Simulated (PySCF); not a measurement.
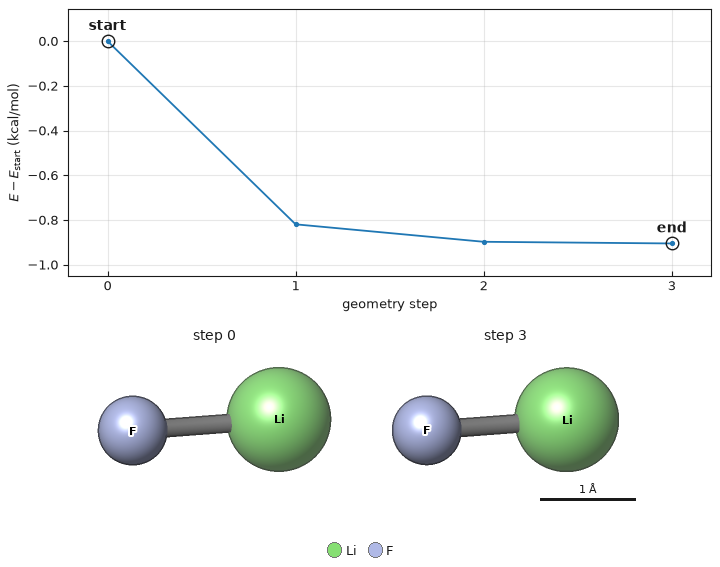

First and last geometry of a relaxation of LiF, with the history of the run. The picture is a ball-and-stick view, seen at a tilt.

The start comes from GFN2-xTB. Its atoms were then displaced at random by about 0.03 Å.

Computed with PBE0-D3(BJ)/def2-SVP geometry optimisation, gas phase in PySCF. 

Q: Read the history and describe the run.

A: It converged. The energy falls by 0.90 kcal/mol in 3 geometry steps. The largest moves after the best rigid fit, 0.034 Å, are those of Li and F atoms. By element the largest moves are Li 0.034 Å, F 0.034 Å. Some distances before and after: F–Li 1.601 → 1.533 Å. The run took 0.85 s on 1 thread of Arm Neoverse V1 (shared host).
